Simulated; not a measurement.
# H2ISn (charge +1): molecular dynamics, part 2 of 2

The plan is to follow the molecule's vibrations and see whether its bonds hold. The start is relaxed first. Runs: 189 steps of 0.5 fs at constant energy, with velocities drawn for 200 K; 241 steps of 1 fs at constant energy, with velocities drawn for 300 K. SMILES of the start: [SnH2+][I].

RKS PBE0-D4/def2-SVP. Earlier steps stand in the parts before.

**7. Run 2**

241 steps of 1 fs at constant energy, with velocities drawn for 300 K, from the relaxed start.

input.yaml

```yaml
crystal:
  periodic: [false, false, false]
  atoms:
    - { symbol: Sn, position_ang: [-0.204665, -0.078076, -0.131731] }
    - { symbol: I, position_ang: [1.862677, 0.710736, 1.198864] }
    - { symbol: H, position_ang: [-0.999844, 1.071727, -1.091182] }
    - { symbol: H, position_ang: [-0.658168, -1.704387, 0.02405] }
total_charge: 1
basis:
  gaussian: { orbitals: def2-SVP }
hamiltonian:
  xc: pbe0
  dispersion: d4
md:
  timestep: 1.0
  n_steps: 241
  ensemble: nve
  temperature: 300.0
  initial_velocities: maxwell_boltzmann
  seed: 796716
scf:
  lower_state_search: "off"
```

On the command line:

```sh
$ dft run input.yaml --threads 1 --pin off --max-ram 2048MiB --backend cpu --events-out ev --progress --plain --runs-dir out
```

Log, cut to the lines that bear on the results:

```text
Warning: RAYON_NUM_THREADS=1 ignored (pool sized by the plan → 1); use --threads N
[...]
Functional definition: PBE0
[...]
857 factors; integrals over basis functions are off by at most 3.3e-4 eV
[...]
mean field -13957.61659205 eV, -512.9329489456 hartree, gradient 4.4e-6 eV, S^2 0.000000; 0 other end points of the search recorded, 0 dependent functions left out
[...]
reference -13957.61661618 eV, -512.9329498323 hartree; 24, 24 occupied and 38, 38 virtual orbitals, 857 factors
md step     0: t =     0.00 fs  T =   300.0 K  F+E_penalty+E_count = -13957.67996370 eV  E_kin = 0.077556 eV  conserved = -13957.60240770 eV  (13 SCF iters)
[...]
md step    17: t =    17.00 fs  T =    48.3 K  F+E_penalty+E_count = -13957.61475424 eV  E_kin = 0.012485 eV  conserved = -13957.60226922 eV  (21 SCF iters, 3 dispersion substeps)
[...]
md step    34: t =    34.00 fs  T =   217.6 K  F+E_penalty+E_count = -13957.65858913 eV  E_kin = 0.056249 eV  conserved = -13957.60234016 eV  (21 SCF iters, 3 dispersion substeps)
[...]
md step    51: t =    51.00 fs  T =   151.1 K  F+E_penalty+E_count = -13957.64135121 eV  E_kin = 0.039050 eV  conserved = -13957.60230089 eV  (21 SCF iters, 3 dispersion substeps)
[...]
md step    68: t =    68.00 fs  T =   148.7 K  F+E_penalty+E_count = -13957.64074563 eV  E_kin = 0.038442 eV  conserved = -13957.60230374 eV  (21 SCF iters, 3 dispersion substeps)
md step    69: t =    69.00 fs  T =   160.6 K  F+E_penalty+E_count = -13957.64377378 eV  E_kin = 0.041513 eV  conserved = -13957.60226115 eV  (21 SCF iters, 3 dispersion substeps)
md step    70: t =    70.00 fs  T =   170.4 K  F+E_penalty+E_count = -13957.64626305 eV  E_kin = 0.044055 eV  conserved = -13957.60220779 eV  (21 SCF iters, 3 dispersion substeps)
```

**8. The output, continued: dynamics from the start**

Output, continued, cut to the lines that bear on the results:

```text
md step    71: t =    71.00 fs  T =   181.4 K  F+E_penalty+E_count = -13957.64905920 eV  E_kin = 0.046888 eV  conserved = -13957.60217097 eV  (14 SCF iters, 3 dispersion substeps)
[...]
md step    93: t =    93.00 fs  T =   120.3 K  F+E_penalty+E_count = -13957.63339417 eV  E_kin = 0.031105 eV  conserved = -13957.60228897 eV  (21 SCF iters, 3 dispersion substeps)
[...]
md step   115: t =   115.00 fs  T =   199.8 K  F+E_penalty+E_count = -13957.65384413 eV  E_kin = 0.051649 eV  conserved = -13957.60219522 eV  (21 SCF iters, 3 dispersion substeps)
[...]
md step   137: t =   137.00 fs  T =    48.1 K  F+E_penalty+E_count = -13957.61459681 eV  E_kin = 0.012428 eV  conserved = -13957.60216871 eV  (13 SCF iters, 3 dispersion substeps)
[...]
md step   159: t =   159.00 fs  T =   260.0 K  F+E_penalty+E_count = -13957.66950770 eV  E_kin = 0.067226 eV  conserved = -13957.60228157 eV  (21 SCF iters, 3 dispersion substeps)
md step   160: t =   160.00 fs  T =   267.0 K  F+E_penalty+E_count = -13957.67133463 eV  E_kin = 0.069019 eV  conserved = -13957.60231560 eV  (21 SCF iters, 3 dispersion substeps)
```

**9. The output, continued: dynamics from the start**

Output, continued, cut to the lines that bear on the results:

```text
md step   161: t =   161.00 fs  T =   268.3 K  F+E_penalty+E_count = -13957.67168583 eV  E_kin = 0.069363 eV  conserved = -13957.60232249 eV  (21 SCF iters, 3 dispersion substeps)
[...]
md step   180: t =   180.00 fs  T =    44.8 K  F+E_penalty+E_count = -13957.61374800 eV  E_kin = 0.011583 eV  conserved = -13957.60216483 eV  (13 SCF iters, 3 dispersion substeps)
[...]
md step   199: t =   199.00 fs  T =   260.4 K  F+E_penalty+E_count = -13957.66952106 eV  E_kin = 0.067322 eV  conserved = -13957.60219954 eV  (21 SCF iters, 3 dispersion substeps)
[...]
md step   218: t =   218.00 fs  T =    45.0 K  F+E_penalty+E_count = -13957.61384333 eV  E_kin = 0.011641 eV  conserved = -13957.60220241 eV  (13 SCF iters, 3 dispersion substeps)
[...]
md step   240: t =   240.00 fs  T =   189.7 K  F+E_penalty+E_count = -13957.65116872 eV  E_kin = 0.049038 eV  conserved = -13957.60213068 eV  (13 SCF iters, 3 dispersion substeps)
[...]
md step   241: t =   241.00 fs  T =   188.1 K  F+E_penalty+E_count = -13957.65075027 eV  E_kin = 0.048623 eV  conserved = -13957.60212766 eV  (13 SCF iters, 3 dispersion substeps)
Total energy: -13957.65077456 eV, -512.9342051296 hartree
Atom 0 at    -0.200909    -0.076066    -0.126982 Å, force    -0.390479    -0.005900    -0.604397 eV/Å
Atom 1 at     1.859448     0.709384     1.196270 Å, force     0.056735     0.040024     0.093908 eV/Å
Atom 2 at    -1.042728     1.025162    -1.161900 Å, force     0.241437    -0.154401     0.356104 eV/Å
Atom 3 at    -0.651149    -1.724363    -0.137926 Å, force     0.092307     0.120277     0.154385 eV/Å
Dipole moment:    -0.676607    -0.254832    -0.419428 e Å
Checks for a lower state left out: stability, starts, cluster_reference, orbital_swaps, neighbouring_geometries, increment
```

Wall time 21 min (1 thread of AMD EPYC (Zen 3), shared host); peak memory 0.13 GiB.

**10. What the atoms did**

One step in 10; energies are changes from step 0:

| time (fs) | T (K) | potential energy change (meV/atom) | total energy change (meV/atom) |
| --- | --- | --- | --- |
| 0.0 | 300 | 0.0 | 0.00 |
| 10.0 | 139 | 10.4 | 0.03 |
| 20.0 | 38 | 17.0 | 0.07 |
| 30.0 | 165 | 8.8 | 0.07 |
| 40.0 | 218 | 5.4 | 0.05 |
| 50.0 | 168 | 8.5 | 0.02 |
| 60.0 | 51 | 16.1 | 0.04 |
| 70.0 | 170 | 8.4 | 0.05 |
| 80.0 | 233 | 4.4 | 0.06 |
| 90.0 | 128 | 11.2 | 0.06 |
| 100.0 | 88 | 13.8 | 0.04 |
| 110.0 | 134 | 10.7 | 0.04 |
| 120.0 | 252 | 3.1 | 0.04 |
| 130.0 | 169 | 8.5 | 0.05 |
| 140.0 | 22 | 18.0 | 0.07 |
| 150.0 | 150 | 9.7 | 0.04 |
| 160.0 | 267 | 2.2 | 0.02 |
| 170.0 | 155 | 9.4 | 0.04 |
| 180.0 | 45 | 16.6 | 0.06 |
| 190.0 | 116 | 12.0 | 0.07 |
| 200.0 | 268 | 2.1 | 0.04 |
| 210.0 | 158 | 9.2 | 0.03 |
| 220.0 | 55 | 15.9 | 0.04 |
| 230.0 | 181 | 7.8 | 0.03 |
| 240.0 | 190 | 7.2 | 0.07 |
| 241.0 | 188 | 7.3 | 0.07 |

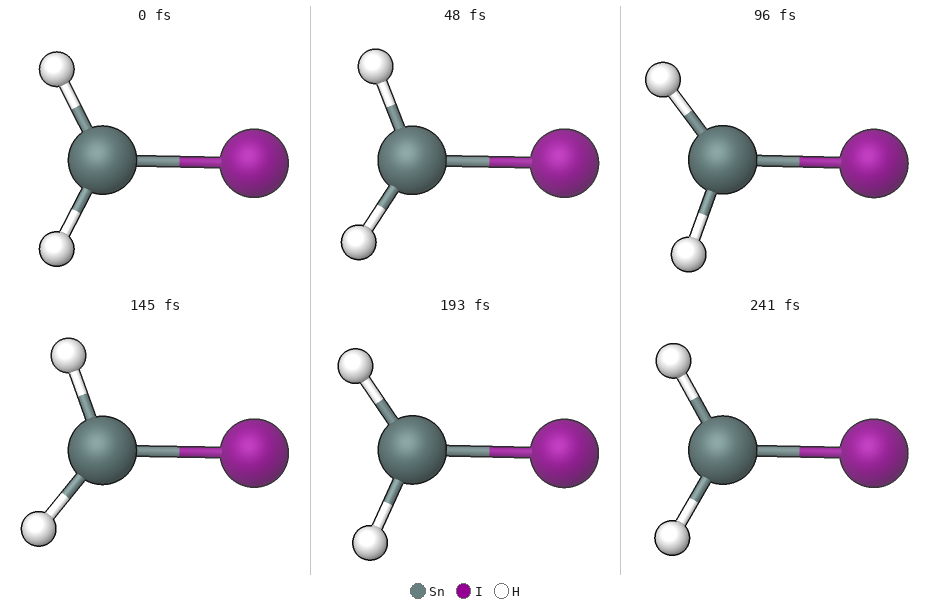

The system at six times, viewed from a chosen angle. Sticks join atoms within a bonding distance in each frame.

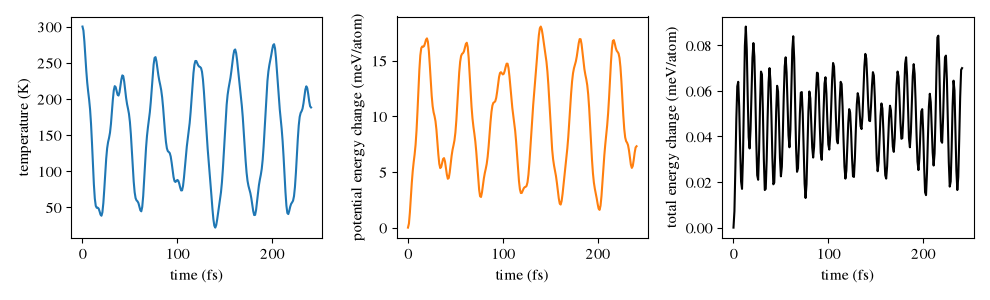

Time series of the run, each on its own scale.

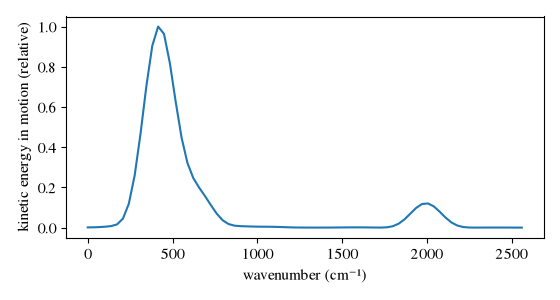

Power spectrum of the mass-weighted velocities; a run of 241 fs resolves no finer than about 280 cm⁻¹.

Maxima of the velocity power spectrum (cm⁻¹, relative height; resolution about 280 cm⁻¹): 420 (100), 2010 (12).

**11. Frames from the trajectory**

Positions (Å) and forces (eV/Å):

```xyz
4
time_fs=30.0 T=165 dE=0.0351
Sn   -0.208   -0.084   -0.134    0.152    0.596    0.014
I     1.867    0.714    1.201   -0.114   -0.197   -0.047
H    -0.927    1.165   -1.021   -0.045    0.049   -0.081
H    -0.847   -1.626   -0.116    0.008   -0.448    0.114
4
time_fs=60.0 T=51 dE=0.0645
Sn   -0.210   -0.075   -0.135    0.310   -0.001    0.091
I     1.866    0.709    1.201   -0.059    0.225   -0.074
H    -1.111    0.927   -1.167    0.052   -0.007    0.102
H    -0.344   -1.721    0.183   -0.302   -0.216   -0.119
4
time_fs=90.0 T=128 dE=0.0448
Sn   -0.200   -0.081   -0.129   -0.571    0.194   -0.263
I     1.860    0.712    1.196    0.114   -0.128    0.077
H    -0.982    1.191   -0.982    0.151   -0.221    0.088
H    -0.885   -1.653   -0.131    0.305    0.155    0.098
4
time_fs=120.0 T=252 dE=0.0125
Sn   -0.203   -0.076   -0.129    0.005   -0.295   -0.182
I     1.860    0.710    1.197    0.069    0.052    0.095
H    -0.971    1.094   -1.095   -0.040   -0.091    0.089
H    -0.544   -1.758   -0.050   -0.033    0.334   -0.002
4
time_fs=151.0 T=173 dE=0.0330
Sn   -0.207   -0.076   -0.136    0.096   -0.386    0.420
I     1.866    0.710    1.202   -0.070    0.110   -0.139
H    -1.211    0.947   -1.016    0.002    0.211   -0.141
H    -0.519   -1.727    0.141   -0.029    0.066   -0.141
4
time_fs=181.0 T=39 dE=0.0677
Sn   -0.210   -0.084   -0.131    0.345    0.338   -0.088
I     1.867    0.715    1.200   -0.110   -0.249    0.047
H    -0.816    1.213   -1.007   -0.261    0.190   -0.148
H    -0.796   -1.648   -0.303    0.027   -0.279    0.189
4
time_fs=211.0 T=142 dE=0.0411
Sn   -0.204   -0.075   -0.135   -0.032    0.044    0.260
I     1.862    0.709    1.200    0.065    0.168   -0.066
H    -1.176    1.016   -1.004    0.128   -0.071   -0.010
H    -0.468   -1.708    0.199   -0.161   -0.141   -0.184
4
time_fs=241.0 T=188 dE=0.0292
Sn   -0.201   -0.076   -0.127   -0.391   -0.006   -0.604
I     1.859    0.709    1.196    0.057    0.040    0.094
H    -1.043    1.025   -1.162    0.241   -0.154    0.356
H    -0.651   -1.724   -0.138    0.092    0.120    0.154
```

Reading of run 2. The temperature starts at 300 K and averages 151 K in the second half, where it ranges from 22 to 276 K; a mean near half the start is what vibrations about a minimum give, since they share energy equally between motion and strain. The total energy strays from its start by at most 0.09 meV/atom, 0.9 % of the mean kinetic energy, which is good for a step of 1 fs. No bond forms or breaks.

**12. Results**

What follows sums up all 2 parts.

| quantity | value |
| --- | --- |
| relaxation of the start | 4 moves, 0.118 eV lower |
| run 1: length | 189 steps of 0.5 fs |
| run 1: temperature, first and last step | 200 and 86 K |
| run 1: temperature, second half | mean 104 K, from 26 to 170 K |
| run 1: potential energy, second half | +6 meV/atom from this run's first step |
| run 1: largest change of the total energy | 0.09 meV/atom |
| run 1: bonds formed or broken | 0 |
| run 2: length | 241 steps of 1 fs |
| run 2: temperature, first and last step | 300 and 188 K |
| run 2: temperature, second half | mean 151 K, from 22 to 276 K |
| run 2: potential energy, second half | +10 meV/atom from this run's first step |
| run 2: largest change of the total energy | 0.09 meV/atom |
| run 2: bonds formed or broken | 0 |

In words: Mean temperatures of the second halves: 104 K, 151 K. No bond formed or broke in any run. A run of 241 fs with 4 atoms shows the motion but fixes no equilibrium value. The nuclei move classically, without zero-point motion, which matters most for hydrogen.
